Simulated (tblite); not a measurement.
# CH12ClLiOSi4: the cost of one run

Computed with tblite 0.8.0 and PySCF 2.14.0; each step states its level. No surroundings beyond the atoms listed, unless a continuum is named. Atoms count from 0, parts from 1.

### Step 1. The system as given

20 atoms, charge 0, multiplicity 1; geometry: rigid parts in contact. Parts: 1 = atoms 0–17, `O[SiH2]C[SiH]([SiH3])[SiH3]`, charge 0; 2 = atoms 18–19, `[Li][Cl]`, charge 0.

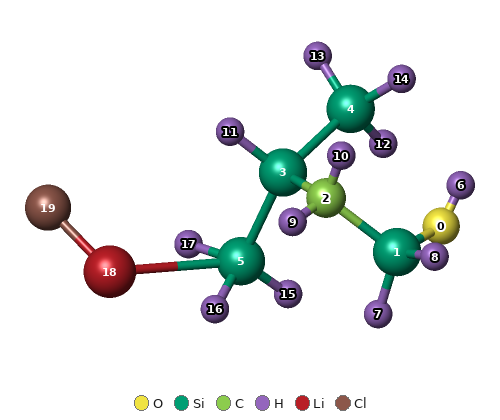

The starting geometry (oxygen yellow, silicon teal, carbon green, hydrogen purple, lithium red, chlorine brown), atoms numbered.

### Step 2. Bringing the parts together with GFN2-xTB

Job settings and geometry (Å):

```
{"job": {"kind": "dock", "xc": "GFN2-xTB", "basis": "xTB"}, "charge": 0, "multiplicity": 1, "parts": [{"atoms": "0-17", "charge": 0, "multiplicity": 1}, {"atoms": "18-19", "charge": 0, "multiplicity": 1}]}
O      1.725259     0.828414    -1.394442
Si     2.039246    -0.532896    -0.558253
C      1.029414    -0.593875     1.048730
Si    -0.814632    -0.108004     0.850670
Si    -0.940287     2.135305     0.260076
Si    -1.871861    -1.620118    -0.555711
H      1.880369     1.696224    -1.033400
H      1.610662    -1.549596    -1.510303
H      3.471021    -0.617635    -0.244623
H      1.092832    -1.599153     1.464298
H      1.489143     0.059754     1.792606
H     -1.372023    -0.245836     2.223194
H     -1.108958     2.341687    -1.180147
H     -2.058507     2.830856     0.904893
H      0.255634     2.912196     0.631509
H     -1.665126    -1.298771    -1.970301
H     -1.437123    -3.010960    -0.380282
H     -3.325063    -1.627593    -0.348516
Li    -3.085656    -3.627423     1.172610
Cl    -4.599504    -3.117151     2.302557
```

Method: GFN2-xTB search for minima from random contacts, gas phase.

Launch:

```
OMP_NUM_THREADS=1 python cluster_run.py task.json out
```

One launch serves the whole session: the jobs run in the order shown.

**Question.** How long does this first job take on 1 thread of Intel Xeon 6975P-C, shared host?

About 18 s.
